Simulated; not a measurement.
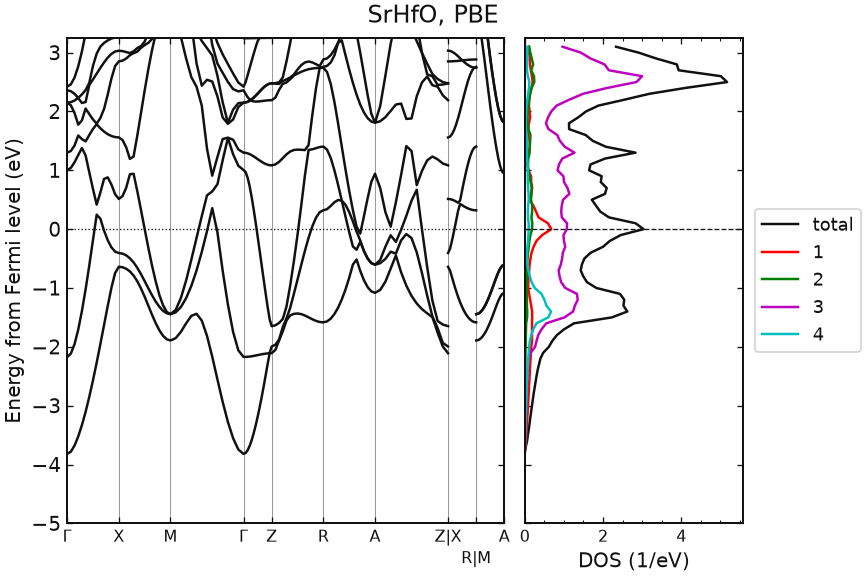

Band structure and density of states. Energies are counted from the Fermi level. The partial curves are projected on Löwdin-orthogonalised atomic shells; they sum to less than the total at higher energies, where shells without a projector contribute.

The material is SrHfO, space group P4/mmm (No. 123), 3 atoms in the cell.

Level of theory: DFT PBE, scalar-relativistic, plane waves, PAW, no spin polarisation, 14×14×8 k mesh, 420 eV cutoff.

**Assign each number in the legend. The candidates: Hf 5d, Hf 6s, O 2p, Sr 5s.**

1 is Sr 5s; 2 is O 2p; 3 is Hf 5d; 4 is Hf 6s.

**Metal, semiconductor or insulator?**

A metal: bands cross the Fermi level along this path.

The structure is an invented one, so it need not be a known or stable phase. Spin-orbit coupling is left out, which matters for Hf.

The PBE single point behind this (3 atoms in its input) needed 64 s on one thread of Intel Xeon at 2.7 GHz, with a peak memory of 0.59 GiB. The host was shared with other jobs. The program was a development build.
